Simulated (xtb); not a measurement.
**Geometry relaxation of C₄H₆O (part 1 of 3)**

C₄H₆O, SMILES C=CCC=O, computed with GFN2-xTB (xtb 6.7.1 later snapshot).

The geometry comes from this level: PBE0-D4/def2-TZVP.

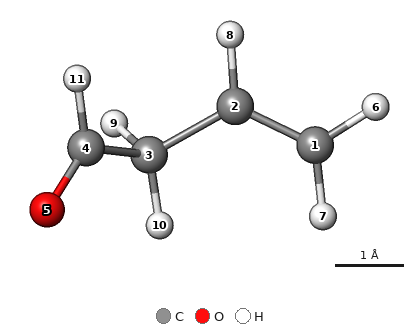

Fig. 1: The structure as given in the input (ball-and-stick view, seen at a tilt; atoms are numbered from 1 in the order of the input). Bond lengths as drawn: C–C 1.32 to 1.51 Å, C–H 1.08 to 1.11 Å and C–O 1.20 Å.

**Input (input.xyz)**
```
11

C     -1.818400    -0.378600    -0.107100
C     -0.558700    -0.600800     0.237100
C      0.623700    -0.037000    -0.482600
C      1.460800     0.837600     0.414300
O      1.853900     1.930900     0.120800
H     -2.640400    -0.809100     0.452400
H     -2.072200     0.237700    -0.963600
H     -0.345500    -1.222800     1.104200
H      1.279500    -0.858900    -0.806100
H      0.333900     0.535000    -1.365200
H      1.708600     0.393000     1.404000
```

**File detailed.inp**
```
$chrg 0
$spin 0
$end
```

Hardware: 1 thread of Arm Neoverse V1, 24 GiB of memory available, shared host.

Command:
```bash
xtb input.xyz --gfn 2 -o vtight -I detailed.inp --parallel 1 > input.out 2> xtb.err
```

**Output**
```
* xtb version 6.7.1
   ID    Z sym.   atoms
    1    6 C      1-4
    2    8 O      5
    3    1 H      6-11

           -------------------------------------------------
          |                Calculation Setup                |
           -------------------------------------------------

          program call               : xtb input.xyz --gfn 2 -o vtight -I detailed.inp --parallel 1
          coordinate file            : input.xyz
          omp threads                :                     1

           -------------------------------------------------
          |                 G F N 2 - x T B                 |
           -------------------------------------------------

      * Hamiltonian:
        H0-scaling (s, p, d)           1.850000    2.230000    2.230000
        zeta-weighting                 0.500000
      * Dispersion:
        s8                             2.700000
        a1                             0.520000
        a2                             5.000000
        s9                             5.000000
      * Repulsion:
        kExp                           1.500000    1.000000
        rExp                           1.000000
      * Coulomb:
        alpha                          2.000000
        third order                    shell-resolved
        anisotropic                    true
        a3                             3.000000
        a5                             4.000000
        cn-shift                       1.200000
        cn-exp                         4.000000
        max-rad                        5.000000

          ...................................................
          :                      SETUP                      :
          :.................................................:
          :  # basis functions                  26          :
          :  # atomic orbitals                  26          :
          :  # shells                           16          :
          :  # electrons                        28          :
          :  max. iterations                   250          :
          :  Hamiltonian                  GFN2-xTB          :
          :  restarted?                      false          :
          :  GBSA solvation                  false          :
          :  PC potential                    false          :
          :  electronic temp.          300.0000000     K    :
          :  accuracy                    1.0000000          :
          :  -> integral cutoff          0.2500000E+02      :
          :  -> integral neglect         0.1000000E-07      :
          :  -> SCF convergence          0.1000000E-05 Eh   :
          :  -> wf. convergence          0.1000000E-03 e    :
          :  Broyden damping             0.4000000          :
          :  net charge                          0          :
          :  unpaired electrons                  0          :
          ...................................................

 iter      E             dE          RMSdq      gap      omega  full diag
   1    -15.8004901 -0.158005E+02  0.484E+00    4.43       0.0  T
   2    -15.8373265 -0.368364E-01  0.259E+00    3.55       1.0  T
   3    -15.8381352 -0.808710E-03  0.173E+00    3.95       1.0  T
   4    -15.8454713 -0.733605E-02  0.559E-01    3.66       1.0  T
   5    -15.8473257 -0.185441E-02  0.147E-01    3.65       1.0  T
   6    -15.8474760 -0.150344E-03  0.522E-02    3.68       1.0  T
   7    -15.8474816 -0.555921E-05  0.178E-02    3.68       1.7  T
   8    -15.8474819 -0.310292E-06  0.341E-03    3.68       8.8  T
   9    -15.8474820 -0.329332E-07  0.136E-03    3.68      22.3  T
  10    -15.8474820 -0.972243E-09  0.360E-04    3.68      83.8  T
  11    -15.8474820 -0.134554E-09  0.236E-04    3.68     127.5  T

   *** convergence criteria satisfied after 11 iterations ***

         #    Occupation            Energy/Eh            Energy/eV
      -------------------------------------------------------------
         1        2.0000           -0.7237628             -19.6946
       ...           ...                  ...                  ...
         8        2.0000           -0.5313218             -14.4580
         9        2.0000           -0.5120771             -13.9343
        10        2.0000           -0.4895722             -13.3219
        11        2.0000           -0.4720566             -12.8453
        12        2.0000           -0.4483822             -12.2011
        13        2.0000           -0.4287708             -11.6674
        14        2.0000           -0.4032391             -10.9727 (HOMO)
        15                         -0.2681674              -7.2972 (LUMO)
        16                         -0.2192449              -5.9660
        17                          0.0841230               2.2891
        18                          0.0991301               2.6975
        19                          0.1112679               3.0278
       ...                                ...                  ...
        26                          0.6207517              16.8915
      -------------------------------------------------------------
                  HL-Gap            0.1350718 Eh            3.6755 eV
             Fermi-level           -0.3357032 Eh           -9.1350 eV

 SCC (total)                   0 d,  0 h,  0 min,  0.004 sec
 SCC setup                      ...        0 min,  0.000 sec (  1.687%)
 Dispersion                     ...        0 min,  0.000 sec (  1.285%)
 classical contributions        ...        0 min,  0.000 sec (  0.217%)
 integral evaluation            ...        0 min,  0.000 sec ( 11.507%)
 iterations                     ...        0 min,  0.002 sec ( 55.957%)
 molecular gradient             ...        0 min,  0.001 sec ( 26.460%)
 printout                       ...        0 min,  0.000 sec (  2.537%)

         :::::::::::::::::::::::::::::::::::::::::::::::::::::
         ::                     SUMMARY                     ::
         :::::::::::::::::::::::::::::::::::::::::::::::::::::
         :: total energy             -15.625606921023 Eh    ::
         :: gradient norm              0.014058167668 Eh/a0 ::
         :: HOMO-LUMO gap              3.675490233258 eV    ::
         ::.................................................::
         :: SCC energy               -15.847478231373 Eh    ::
         :: -> isotropic ES            0.022347763614 Eh    ::
         :: -> anisotropic ES          0.001693707201 Eh    ::
         :: -> anisotropic XC          0.009095887818 Eh    ::
         :: -> dispersion             -0.005240296096 Eh    ::
         :: repulsion energy           0.221871310350 Eh    ::
         :: add. restraining           0.000000000000 Eh    ::
         :: total charge               0.000000000000 e     ::
         :::::::::::::::::::::::::::::::::::::::::::::::::::::

      -----------------------------------------------------------
     |                   =====================                   |
     |                        A N C O P T                        |
     |                   =====================                   |
     |               Approximate Normal Coordinate               |
     |                Rational Function Optimizer                |
      -----------------------------------------------------------

          ...................................................
          :                      SETUP                      :
          :.................................................:
          :   optimization level         verytight          :
          :   max. optcycles                   220          :
          :   ANC micro-cycles                  20          :
          :   degrees of freedom                27          :
          :.................................................:
          :   RF solver                   davidson          :
          :   write xtbopt.log                true          :
          :   linear?                        false          :
          :   energy convergence         0.1000000E-06 Eh   :
          :   grad. convergence          0.2000000E-03 Eh/α :
          :   maximum RF displ.          1.0000000          :
          :   Hlow (freq-cutoff)         0.1000000E-01      :
          :   Hmax (freq-cutoff)         5.0000000          :
          :   S6 in model hess.         20.0000000          :
          ...................................................

generating ANC from exact Hessian ...
Using Lindh-Hessian (1995)
 Shifting diagonal of input Hessian by    5.1309735776393474E-003
 Lowest  eigenvalues of input Hessian
    0.000000    0.000000    0.000000    0.000000    0.000000    0.000000
    0.010000    0.013253    0.015604    0.024758    0.029413    0.046022
    0.055578    0.070429    0.080789    0.098079    0.103079    0.106398
 Highest eigenvalues
    1.086767    1.175839    1.321043    1.501386    1.917976    2.197978

........................................................................
.............................. CYCLE    1 ..............................
........................................................................

 iter      E             dE          RMSdq      gap      omega  full diag
   1    -15.8474820 -0.158475E+02  0.241E-05    3.68       0.0  T
   2    -15.8474820 -0.162892E-11  0.158E-05    3.68    1914.1  T
   3    -15.8474820 -0.122391E-11  0.847E-06    3.68    3558.9  T
     SCC iter.                  ...        0 min,  0.001 sec
     gradient                   ...        0 min,  0.001 sec
 * total energy  :   -15.6256069 Eh     change       -0.4452012E-09 Eh
   gradient norm :     0.0140588 Eh/α   predicted     0.0000000E+00 (-100.00%)
   displ. norm   :     0.0651375 α      lambda       -0.4427499E-03
   maximum displ.:     0.0320143 α      in ANC's #7, #2, #4, ...

........................................................................
.............................. CYCLE    2 ..............................
........................................................................

 iter      E             dE          RMSdq      gap      omega  full diag
   1    -15.8527101 -0.158527E+02  0.738E-02    3.69       0.0  T
   2    -15.8527113 -0.118002E-05  0.431E-02    3.69       1.0  T
   3    -15.8527102  0.105718E-05  0.138E-02    3.69       2.2  T
   4    -15.8527115 -0.123661E-05  0.333E-03    3.69       9.0  T
   5    -15.8527116 -0.102922E-06  0.153E-03    3.69      19.8  T
   6    -15.8527116 -0.422744E-08  0.506E-04    3.69      59.6  T
   7    -15.8527116 -0.990552E-09  0.145E-04    3.69     208.0  T
     SCC iter.                  ...        0 min,  0.001 sec
     gradient                   ...        0 min,  0.001 sec
 * total energy  :   -15.6258952 Eh     change       -0.2882502E-03 Eh
   gradient norm :     0.0051204 Eh/α   predicted    -0.2223135E-03 ( -22.87%)
   displ. norm   :     0.0527523 α      lambda       -0.9103614E-04
   maximum displ.:     0.0381297 α      in ANC's #2, #7, #4, ...

........................................................................
.............................. CYCLE    3 ..............................
........................................................................

 iter      E             dE          RMSdq      gap      omega  full diag
   1    -15.8543504 -0.158544E+02  0.584E-02    3.70       0.0  T
   2    -15.8543508 -0.460011E-06  0.344E-02    3.70       1.0  T
   3    -15.8543507  0.179897E-06  0.546E-03    3.70       5.5  T
   4    -15.8543509 -0.211267E-06  0.245E-03    3.70      12.3  T
   5    -15.8543509 -0.423728E-07  0.697E-04    3.70      43.3  T
   6    -15.8543509  0.100082E-09  0.283E-04    3.70     106.5  T
     SCC iter.                  ...        0 min,  0.001 sec
     gradient                   ...        0 min,  0.001 sec
 * total energy  :   -15.6259452 Eh     change       -0.5004234E-04 Eh
   gradient norm :     0.0017167 Eh/α   predicted    -0.4564600E-04 (  -8.79%)
   displ. norm   :     0.0357390 α      lambda       -0.1519483E-04
   maximum displ.:     0.0203464 α      in ANC's #1, #7, #2, ...

........................................................................
.............................. CYCLE    4 ..............................
........................................................................

 iter      E             dE          RMSdq      gap      omega  full diag
   1    -15.8542760 -0.158543E+02  0.403E-02    3.70       0.0  T
   2    -15.8542761 -0.114149E-06  0.240E-02    3.70       1.3  T
   3    -15.8542755  0.567335E-06  0.845E-03    3.70       3.6  T
   4    -15.8542762 -0.639501E-06  0.109E-03    3.70      27.6  T
   5    -15.8542762 -0.668764E-08  0.503E-04    3.70      59.9  T
   6    -15.8542762 -0.572520E-10  0.186E-04    3.70     161.9  T
     SCC iter.                  ...        0 min,  0.001 sec
     gradient                   ...        0 min,  0.001 sec
 * total energy  :   -15.6259436 Eh     change        0.1593605E-05 Eh
   gradient norm :     0.0019451 Eh/α   predicted    -0.7601815E-05 (-577.02%)
   displ. norm   :     0.0154278 α      lambda       -0.1380195E-04
   maximum displ.:     0.0081346 α      in ANC's #2, #7, #6, ...

........................................................................
.............................. CYCLE    5 ..............................
........................................................................
```

The xtb run behind this (11 atoms in its input) took 0.07 s on one thread of Arm Neoverse V1. The machine was shared with other jobs, which can slow a run.
